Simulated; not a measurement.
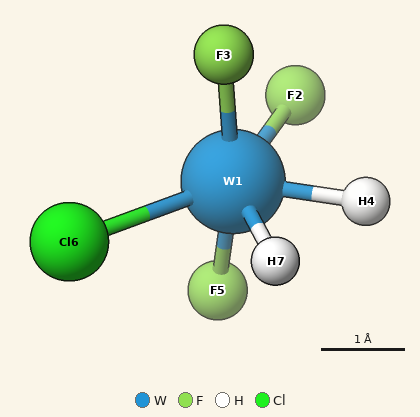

Figure 1. The starting structure (ball-and-stick view, seen at a tilt; atoms are numbered from 1 in the order of the input). Sticks mark near contacts.

**WH2ClF3: molecular dynamics (part 1 of 4)**

WH2ClF3, computed with RHF/def2-SVP.

It belongs to a series of runs on one base structure; here: dynamics from the start. Figures and captions count atoms from 1; the log counts them from 0 in places.

## Input
```yaml
crystal:
  periodic: [false, false, false]
  atoms:
    - { symbol: W, position_ang: [0.0, -0.159541, 0.183103] }
    - { symbol: F, position_ang: [0.0, 0.813445, 1.808167] }
    - { symbol: F, position_ang: [1.807054, -0.286374, 0.377081] }
    - { symbol: H, position_ang: [0.0, 1.393576, -0.374124] }
    - { symbol: F, position_ang: [-1.807054, -0.286374, 0.377081] }
    - { symbol: Cl, position_ang: [0.0, -2.292284, -0.801561] }
    - { symbol: H, position_ang: [0.0, 0.147553, -1.439746] }
basis:
  gaussian: { orbitals: def2-SVP }
hamiltonian:
  xc: hf
md:
  timestep: 0.5
  n_steps: 500
  ensemble: nve
  temperature: 2000.0
  initial_velocities: maxwell_boltzmann
  seed: 833361
```

Hardware: 2 threads of Arm Neoverse V1, 24 GiB of memory available, shared host.

Run as:
```bash
dft run input.yaml --threads 2 --pin off --max-ram 3072MiB --backend cpu --events-out ev --progress --plain --runs-dir out
```

## Log
```
Engine: dft, aarch64-unknown-linux-gnu
Functional definition: HF
  exchange = exact_x
  correlation = 0
1055 factors; integrals over basis functions are off by at most 3.8e-4 eV
mean field evaluation 1: about -22443.2381 eV, gradient 6.0e1 eV
mean field evaluation 2: about -22443.4420 eV, gradient 6.0e1 eV
mean field evaluation 4: about -22450.7730 eV, gradient 2.9e0 eV
mean field evaluation 8: about -22450.8431 eV, gradient 3.9e-1 eV
mean field evaluation 16: about -22450.8441 eV, gradient 2.2e-5 eV
mean field -22450.84406397 eV, -825.0533016223 hartree, gradient 2.2e-5 eV, S^2 0.000000; 0 other end points of the search recorded, 0 dependent functions left out
the calculation of the forces begins
reference -22450.84406397 eV, -825.0533016223 hartree; 30, 30 occupied and 72, 72 virtual orbitals, 1055 factors
md step     0: t =     0.00 fs  T =  2000.0 K  F+E_penalty+E_count = -22450.84406397 eV  E_kin = 1.292600 eV  conserved = -22449.55146398 eV  (43 SCF iters)
these checks for a lower state are left out or cut short: starts, cluster_reference, orbital_swaps, neighbouring_geometries, increment
1055 factors; integrals over basis functions are off by at most 4.0e-4 eV
mean field -22450.82445009 eV, -825.0525808254 hartree, gradient 1.9e-5 eV, S^2 0.000000; 0 other end points of the search recorded, 0 dependent functions left out
the calculation of the forces begins
reference -22450.82445009 eV, -825.0525808254 hartree; 30, 30 occupied and 72, 72 virtual orbitals, 1055 factors
md step     1: t =     0.50 fs  T =  1970.5 K  F+E_penalty+E_count = -22450.82445009 eV  E_kin = 1.273548 eV  conserved = -22449.55090209 eV  (46 SCF iters)
[... from here on the SCF iterations and repeated set-up lines of each step are left out, up to the last step ...]
md step     2: t =     1.00 fs  T =  1889.0 K  F+E_penalty+E_count = -22450.77100859 eV  E_kin = 1.220867 eV  conserved = -22449.55014147 eV  (46 SCF iters)
md step     3: t =     1.50 fs  T =  1771.8 K  F+E_penalty+E_count = -22450.69444666 eV  E_kin = 1.145096 eV  conserved = -22449.54935084 eV  (47 SCF iters)
md step     4: t =     2.00 fs  T =  1636.5 K  F+E_penalty+E_count = -22450.60630762 eV  E_kin = 1.057667 eV  conserved = -22449.54864096 eV  (48 SCF iters)
md step     5: t =     2.50 fs  T =  1499.5 K  F+E_penalty+E_count = -22450.51718833 eV  E_kin = 0.969119 eV  conserved = -22449.54806911 eV  (48 SCF iters)
md step     6: t =     3.00 fs  T =  1374.1 K  F+E_penalty+E_count = -22450.43575152 eV  E_kin = 0.888096 eV  conserved = -22449.54765570 eV  (50 SCF iters)
md step     7: t =     3.50 fs  T =  1270.2 K  F+E_penalty+E_count = -22450.36831495 eV  E_kin = 0.820914 eV  conserved = -22449.54740069 eV  (49 SCF iters)
md step     8: t =     4.00 fs  T =  1193.7 K  F+E_penalty+E_count = -22450.31878386 eV  E_kin = 0.771490 eV  conserved = -22449.54729371 eV  (50 SCF iters)
md step     9: t =     4.50 fs  T =  1147.2 K  F+E_penalty+E_count = -22450.28875472 eV  E_kin = 0.741431 eV  conserved = -22449.54732328 eV  (50 SCF iters)
md step    10: t =     5.00 fs  T =  1129.8 K  F+E_penalty+E_count = -22450.27767417 eV  E_kin = 0.730196 eV  conserved = -22449.54747849 eV  (51 SCF iters)
md step    11: t =     5.50 fs  T =  1137.6 K  F+E_penalty+E_count = -22450.28301060 eV  E_kin = 0.735261 eV  conserved = -22449.54774918 eV  (51 SCF iters)
md step    12: t =     6.00 fs  T =  1164.0 K  F+E_penalty+E_count = -22450.30043851 eV  E_kin = 0.752316 eV  conserved = -22449.54812267 eV  (52 SCF iters)
md step    13: t =     6.50 fs  T =  1199.9 K  F+E_penalty+E_count = -22450.32408199 eV  E_kin = 0.775504 eV  conserved = -22449.54857806 eV  (48 SCF iters)
md step    14: t =     7.00 fs  T =  1234.4 K  F+E_penalty+E_count = -22450.34689975 eV  E_kin = 0.797820 eV  conserved = -22449.54907940 eV  (50 SCF iters)
md step    15: t =     7.50 fs  T =  1256.0 K  F+E_penalty+E_count = -22450.36131739 eV  E_kin = 0.811750 eV  conserved = -22449.54956697 eV  (49 SCF iters)
md step    16: t =     8.00 fs  T =  1253.7 K  F+E_penalty+E_count = -22450.36021457 eV  E_kin = 0.810261 eV  conserved = -22449.54995366 eV  (50 SCF iters)
md step    17: t =     8.50 fs  T =  1219.5 K  F+E_penalty+E_count = -22450.33830690 eV  E_kin = 0.788176 eV  conserved = -22449.55013105 eV  (70 SCF iters)
md step    18: t =     9.00 fs  T =  1150.9 K  F+E_penalty+E_count = -22450.29380079 eV  E_kin = 0.743807 eV  conserved = -22449.54999349 eV  (49 SCF iters)
md step    19: t =     9.50 fs  T =  1052.8 K  F+E_penalty+E_count = -22450.22992590 eV  E_kin = 0.680442 eV  conserved = -22449.54948370 eV  (49 SCF iters)
md step    20: t =    10.00 fs  T =   939.2 K  F+E_penalty+E_count = -22450.15564986 eV  E_kin = 0.607001 eV  conserved = -22449.54864875 eV  (48 SCF iters)
md step    21: t =    10.50 fs  T =   831.0 K  F+E_penalty+E_count = -22450.08477257 eV  E_kin = 0.537100 eV  conserved = -22449.54767220 eV  (48 SCF iters)
md step    22: t =    11.00 fs  T =   752.2 K  F+E_penalty+E_count = -22450.03298032 eV  E_kin = 0.486137 eV  conserved = -22449.54684345 eV  (49 SCF iters)
md step    23: t =    11.50 fs  T =   722.5 K  F+E_penalty+E_count = -22450.01338205 eV  E_kin = 0.466930 eV  conserved = -22449.54645191 eV  (48 SCF iters)
md step    24: t =    12.00 fs  T =   751.2 K  F+E_penalty+E_count = -22450.03212800 eV  E_kin = 0.485477 eV  conserved = -22449.54665143 eV  (50 SCF iters)
md step    25: t =    12.50 fs  T =   833.5 K  F+E_penalty+E_count = -22450.08610112 eV  E_kin = 0.538720 eV  conserved = -22449.54738121 eV  (50 SCF iters)
md step    26: t =    13.00 fs  T =   952.3 K  F+E_penalty+E_count = -22450.16383920 eV  E_kin = 0.615442 eV  conserved = -22449.54839758 eV  (47 SCF iters)
md step    27: t =    13.50 fs  T =  1082.8 K  F+E_penalty+E_count = -22450.24922417 eV  E_kin = 0.699830 eV  conserved = -22449.54939418 eV  (47 SCF iters)
md step    28: t =    14.00 fs  T =  1200.8 K  F+E_penalty+E_count = -22450.32618245 eV  E_kin = 0.776054 eV  conserved = -22449.55012803 eV  (45 SCF iters)
md step    29: t =    14.50 fs  T =  1287.4 K  F+E_penalty+E_count = -22450.38250418 eV  E_kin = 0.832019 eV  conserved = -22449.55048500 eV  (46 SCF iters)
md step    30: t =    15.00 fs  T =  1332.6 K  F+E_penalty+E_count = -22450.41174333 eV  E_kin = 0.861269 eV  conserved = -22449.55047472 eV  (45 SCF iters)
md step    31: t =    15.50 fs  T =  1335.3 K  F+E_penalty+E_count = -22450.41321296 eV  E_kin = 0.863028 eV  conserved = -22449.55018519 eV  (46 SCF iters)
md step    32: t =    16.00 fs  T =  1301.2 K  F+E_penalty+E_count = -22450.39072419 eV  E_kin = 0.840991 eV  conserved = -22449.54973315 eV  (45 SCF iters)
md step    33: t =    16.50 fs  T =  1240.3 K  F+E_penalty+E_count = -22450.35082664 eV  E_kin = 0.801600 eV  conserved = -22449.54922624 eV  (44 SCF iters)
md step    34: t =    17.00 fs  T =  1164.1 K  F+E_penalty+E_count = -22450.30112754 eV  E_kin = 0.752381 eV  conserved = -22449.54874625 eV  (47 SCF iters)
md step    35: t =    17.50 fs  T =  1084.1 K  F+E_penalty+E_count = -22450.24898755 eV  E_kin = 0.700644 eV  conserved = -22449.54834383 eV  (47 SCF iters)
md step    36: t =    18.00 fs  T =  1009.8 K  F+E_penalty+E_count = -22450.20067479 eV  E_kin = 0.652630 eV  conserved = -22449.54804479 eV  (47 SCF iters)
md step    37: t =    18.50 fs  T =   948.5 K  F+E_penalty+E_count = -22450.16090512 eV  E_kin = 0.613047 eV  conserved = -22449.54785797 eV  (47 SCF iters)
md step    38: t =    19.00 fs  T =   904.9 K  F+E_penalty+E_count = -22450.13265167 eV  E_kin = 0.584868 eV  conserved = -22449.54778369 eV  (47 SCF iters)
md step    39: t =    19.50 fs  T =   880.8 K  F+E_penalty+E_count = -22450.11711001 eV  E_kin = 0.569292 eV  conserved = -22449.54781781 eV  (47 SCF iters)
md step    40: t =    20.00 fs  T =   875.4 K  F+E_penalty+E_count = -22450.11375055 eV  E_kin = 0.565797 eV  conserved = -22449.54795362 eV  (47 SCF iters)
md step    41: t =    20.50 fs  T =   885.4 K  F+E_penalty+E_count = -22450.12043064 eV  E_kin = 0.572249 eV  conserved = -22449.54818117 eV  (46 SCF iters)
md step    42: t =    21.00 fs  T =   905.3 K  F+E_penalty+E_count = -22450.13357952 eV  E_kin = 0.585096 eV  conserved = -22449.54848370 eV  (46 SCF iters)
md step    43: t =    21.50 fs  T =   927.8 K  F+E_penalty+E_count = -22450.14850231 eV  E_kin = 0.599669 eV  conserved = -22449.54883337 eV  (44 SCF iters)
md step    44: t =    22.00 fs  T =   944.9 K  F+E_penalty+E_count = -22450.15986554 eV  E_kin = 0.610679 eV  conserved = -22449.54918649 eV  (45 SCF iters)
md step    45: t =    22.50 fs  T =   948.4 K  F+E_penalty+E_count = -22450.16242479 eV  E_kin = 0.612943 eV  conserved = -22449.54948186 eV  (44 SCF iters)
md step    46: t =    23.00 fs  T =   932.0 K  F+E_penalty+E_count = -22450.15200934 eV  E_kin = 0.602365 eV  conserved = -22449.54964444 eV  (44 SCF iters)
md step    47: t =    23.50 fs  T =   892.9 K  F+E_penalty+E_count = -22450.12668451 eV  E_kin = 0.577085 eV  conserved = -22449.54959985 eV  (44 SCF iters)
md step    48: t =    24.00 fs  T =   833.3 K  F+E_penalty+E_count = -22450.08785862 eV  E_kin = 0.538558 eV  conserved = -22449.54930022 eV  (44 SCF iters)
md step    49: t =    24.50 fs  T =   761.5 K  F+E_penalty+E_count = -22450.04093608 eV  E_kin = 0.492180 eV  conserved = -22449.54875577 eV  (44 SCF iters)
md step    50: t =    25.00 fs  T =   691.6 K  F+E_penalty+E_count = -22449.99504069 eV  E_kin = 0.446981 eV  conserved = -22449.54806016 eV  (45 SCF iters)
md step    51: t =    25.50 fs  T =   640.7 K  F+E_penalty+E_count = -22449.96146323 eV  E_kin = 0.414075 eV  conserved = -22449.54738823 eV  (45 SCF iters)
md step    52: t =    26.00 fs  T =   625.0 K  F+E_penalty+E_count = -22449.95091149 eV  E_kin = 0.403959 eV  conserved = -22449.54695232 eV  (45 SCF iters)
md step    53: t =    26.50 fs  T =   655.0 K  F+E_penalty+E_count = -22449.97025378 eV  E_kin = 0.423330 eV  conserved = -22449.54692328 eV  (46 SCF iters)
md step    54: t =    27.00 fs  T =   731.2 K  F+E_penalty+E_count = -22450.01994122 eV  E_kin = 0.472589 eV  conserved = -22449.54735187 eV  (45 SCF iters)
md step    55: t =    27.50 fs  T =   843.5 K  F+E_penalty+E_count = -22450.09326936 eV  E_kin = 0.545134 eV  conserved = -22449.54813536 eV  (46 SCF iters)
md step    56: t =    28.00 fs  T =   973.1 K  F+E_penalty+E_count = -22450.17794969 eV  E_kin = 0.628894 eV  conserved = -22449.54905583 eV  (46 SCF iters)
md step    57: t =    28.50 fs  T =  1097.9 K  F+E_penalty+E_count = -22450.25941661 eV  E_kin = 0.709545 eV  conserved = -22449.54987143 eV  (46 SCF iters)
md step    58: t =    29.00 fs  T =  1197.8 K  F+E_penalty+E_count = -22450.32453316 eV  E_kin = 0.774128 eV  conserved = -22449.55040473 eV  (45 SCF iters)
md step    59: t =    29.50 fs  T =  1259.1 K  F+E_penalty+E_count = -22450.36436295 eV  E_kin = 0.813775 eV  conserved = -22449.55058772 eV  (45 SCF iters)
md step    60: t =    30.00 fs  T =  1276.3 K  F+E_penalty+E_count = -22450.37531645 eV  E_kin = 0.824864 eV  conserved = -22449.55045275 eV  (45 SCF iters)
md step    61: t =    30.50 fs  T =  1251.2 K  F+E_penalty+E_count = -22450.35877049 eV  E_kin = 0.808680 eV  conserved = -22449.55009097 eV  (46 SCF iters)
md step    62: t =    31.00 fs  T =  1191.6 K  F+E_penalty+E_count = -22450.31974514 eV  E_kin = 0.770136 eV  conserved = -22449.54960956 eV  (47 SCF iters)
md step    63: t =    31.50 fs  T =  1108.1 K  F+E_penalty+E_count = -22450.26528348 eV  E_kin = 0.716181 eV  conserved = -22449.54910203 eV  (49 SCF iters)
md step    64: t =    32.00 fs  T =  1012.5 K  F+E_penalty+E_count = -22450.20299074 eV  E_kin = 0.654354 eV  conserved = -22449.54863651 eV  (49 SCF iters)
md step    65: t =    32.50 fs  T =   915.5 K  F+E_penalty+E_count = -22450.13993646 eV  E_kin = 0.591680 eV  conserved = -22449.54825596 eV  (50 SCF iters)
md step    66: t =    33.00 fs  T =   826.2 K  F+E_penalty+E_count = -22450.08194012 eV  E_kin = 0.533957 eV  conserved = -22449.54798304 eV  (51 SCF iters)
md step    67: t =    33.50 fs  T =   751.0 K  F+E_penalty+E_count = -22450.03317166 eV  E_kin = 0.485344 eV  conserved = -22449.54782734 eV  (93 SCF iters)
md step    68: t =    34.00 fs  T =   693.5 K  F+E_penalty+E_count = -22449.99597317 eV  E_kin = 0.448183 eV  conserved = -22449.54778975 eV  (51 SCF iters)
md step    69: t =    34.50 fs  T =   654.4 K  F+E_penalty+E_count = -22449.97083088 eV  E_kin = 0.422965 eV  conserved = -22449.54786545 eV  (51 SCF iters)
md step    70: t =    35.00 fs  T =   631.9 K  F+E_penalty+E_count = -22449.95645566 eV  E_kin = 0.408411 eV  conserved = -22449.54804430 eV  (51 SCF iters)
md step    71: t =    35.50 fs  T =   621.5 K  F+E_penalty+E_count = -22449.94996558 eV  E_kin = 0.401657 eV  conserved = -22449.54830870 eV  (52 SCF iters)
md step    72: t =    36.00 fs  T =   616.7 K  F+E_penalty+E_count = -22449.94719603 eV  E_kin = 0.398565 eV  conserved = -22449.54863084 eV  (53 SCF iters)
md step    73: t =    36.50 fs  T =   610.0 K  F+E_penalty+E_count = -22449.94318066 eV  E_kin = 0.394212 eV  conserved = -22449.54896830 eV  (52 SCF iters)
md step    74: t =    37.00 fs  T =   593.5 K  F+E_penalty+E_count = -22449.93285501 eV  E_kin = 0.383593 eV  conserved = -22449.54926232 eV  (53 SCF iters)
md step    75: t =    37.50 fs  T =   561.0 K  F+E_penalty+E_count = -22449.91200173 eV  E_kin = 0.362561 eV  conserved = -22449.54944043 eV  (52 SCF iters)
md step    76: t =    38.00 fs  T =   509.0 K  F+E_penalty+E_count = -22449.87837714 eV  E_kin = 0.328949 eV  conserved = -22449.54942824 eV  (51 SCF iters)
md step    77: t =    38.50 fs  T =   438.9 K  F+E_penalty+E_count = -22449.83281913 eV  E_kin = 0.283645 eV  conserved = -22449.54917382 eV  (52 SCF iters)
md step    78: t =    39.00 fs  T =   357.9 K  F+E_penalty+E_count = -22449.77996558 eV  E_kin = 0.231287 eV  conserved = -22449.54867886 eV  (52 SCF iters)
md step    79: t =    39.50 fs  T =   278.7 K  F+E_penalty+E_count = -22449.72811895 eV  E_kin = 0.180095 eV  conserved = -22449.54802351 eV  (52 SCF iters)
md step    80: t =    40.00 fs  T =   217.5 K  F+E_penalty+E_count = -22449.68791086 eV  E_kin = 0.140545 eV  conserved = -22449.54736577 eV  (52 SCF iters)
md step    81: t =    40.50 fs  T =   190.2 K  F+E_penalty+E_count = -22449.66982907 eV  E_kin = 0.122931 eV  conserved = -22449.54689759 eV  (49 SCF iters)
md step    82: t =    41.00 fs  T =   208.1 K  F+E_penalty+E_count = -22449.68127016 eV  E_kin = 0.134496 eV  conserved = -22449.54677374 eV  (51 SCF iters)
md step    83: t =    41.50 fs  T =   274.1 K  F+E_penalty+E_count = -22449.72418698 eV  E_kin = 0.177140 eV  conserved = -22449.54704684 eV  (51 SCF iters)
md step    84: t =    42.00 fs  T =   381.6 K  F+E_penalty+E_count = -22449.79429039 eV  E_kin = 0.246643 eV  conserved = -22449.54764695 eV  (50 SCF iters)
md step    85: t =    42.50 fs  T =   516.3 K  F+E_penalty+E_count = -22449.88211469 eV  E_kin = 0.333700 eV  conserved = -22449.54841475 eV  (50 SCF iters)
md step    86: t =    43.00 fs  T =   659.6 K  F+E_penalty+E_count = -22449.97546432 eV  E_kin = 0.426300 eV  conserved = -22449.54916458 eV  (47 SCF iters)
md step    87: t =    43.50 fs  T =   793.0 K  F+E_penalty+E_count = -22450.06229099 eV  E_kin = 0.512546 eV  conserved = -22449.54974508 eV  (47 SCF iters)
md step    88: t =    44.00 fs  T =   902.1 K  F+E_penalty+E_count = -22450.13307796 eV  E_kin = 0.583005 eV  conserved = -22449.55007266 eV  (46 SCF iters)
md step    89: t =    44.50 fs  T =   978.0 K  F+E_penalty+E_count = -22450.18219301 eV  E_kin = 0.632057 eV  conserved = -22449.55013585 eV  (46 SCF iters)
md step    90: t =    45.00 fs  T =  1018.3 K  F+E_penalty+E_count = -22450.20812569 eV  E_kin = 0.658147 eV  conserved = -22449.54997900 eV  (45 SCF iters)
md step    91: t =    45.50 fs  T =  1026.1 K  F+E_penalty+E_count = -22450.21285386 eV  E_kin = 0.663178 eV  conserved = -22449.54967561 eV  (45 SCF iters)
md step    92: t =    46.00 fs  T =  1007.9 K  F+E_penalty+E_count = -22450.20073692 eV  E_kin = 0.651433 eV  conserved = -22449.54930408 eV  (44 SCF iters)
md step    93: t =    46.50 fs  T =   972.3 K  F+E_penalty+E_count = -22450.17731558 eV  E_kin = 0.628386 eV  conserved = -22449.54892952 eV  (44 SCF iters)
md step    94: t =    47.00 fs  T =   927.9 K  F+E_penalty+E_count = -22450.14828687 eV  E_kin = 0.599689 eV  conserved = -22449.54859762 eV  (46 SCF iters)
md step    95: t =    47.50 fs  T =   882.6 K  F+E_penalty+E_count = -22450.11876418 eV  E_kin = 0.570429 eV  conserved = -22449.54833512 eV  (46 SCF iters)
md step    96: t =    48.00 fs  T =   842.7 K  F+E_penalty+E_count = -22450.09282008 eV  E_kin = 0.544664 eV  conserved = -22449.54815566 eV  (45 SCF iters)
```

The run behind this (7 atoms in its input) needed 12 min of wall time on 2 threads of Arm Neoverse V1. The machine was shared with other jobs. The program was a development build.
